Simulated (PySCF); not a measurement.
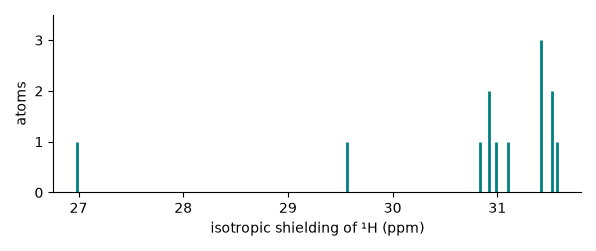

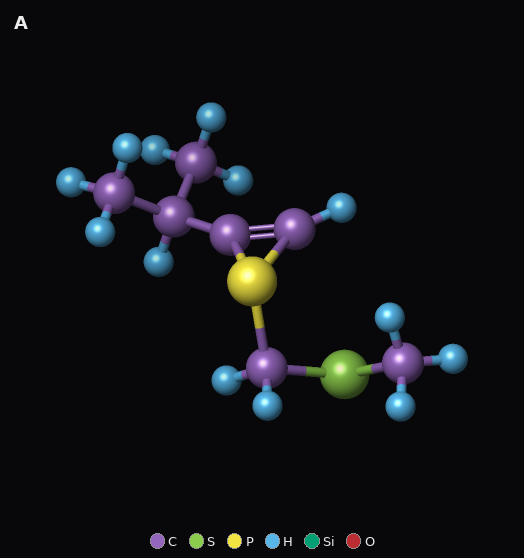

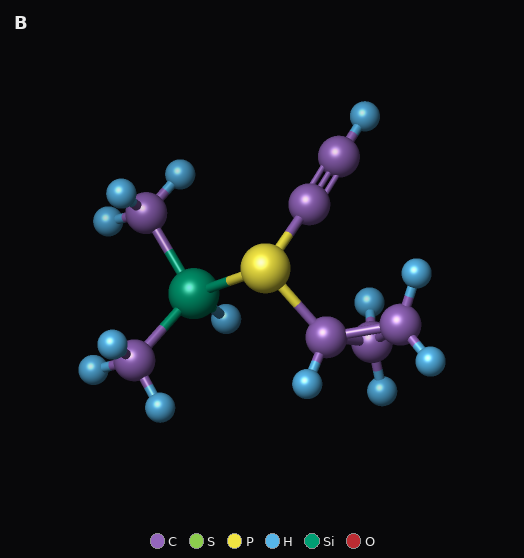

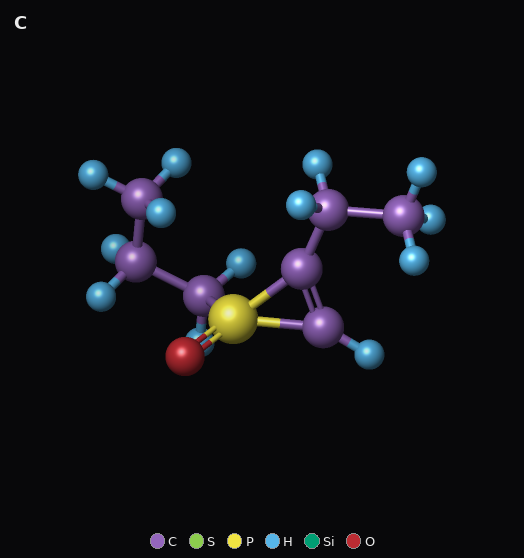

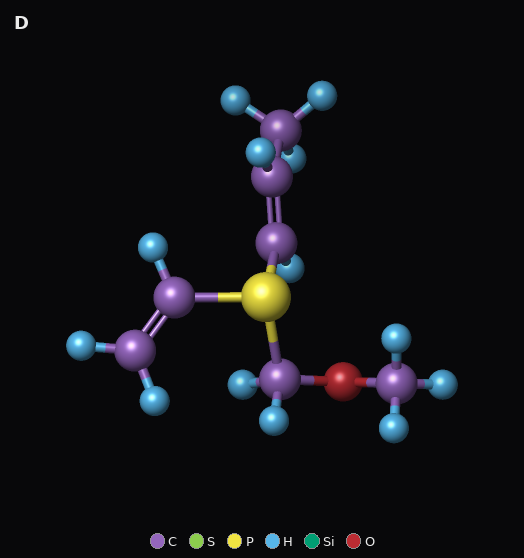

The sticks are computed shieldings of one of the molecules, for one fixed geometry (GFN2-xTB) with near-equal lines merged to their mean. Low shielding means a high chemical shift. Method: GIAO PBE0/pcSseg-1 NMR shielding, non-relativistic, gas phase (PySCF 2.14.0).

### Which molecule gives this pattern?

B, `C#CP(C1CC1)[SiH](C)C`. Its 13 H atoms give lines at 26.99, 29.57, 30.83, 30.92 (2 atoms), 30.99, 31.11, 31.42 (3 atoms), 31.53 (2 atoms), 31.57 ppm.

The geometry is semi-empirical. Around P, Si such bond lengths and angles can be off by a tenth of an ångström or more and by several degrees, and values that hang on the shape move with them.

Cost: 4 timed runs behind this (PBE0/pcSseg-1 NMR shielding; inputs of 22 atoms) took 2.1 to 2.7 min of wall time each, on one thread (processor not recorded).
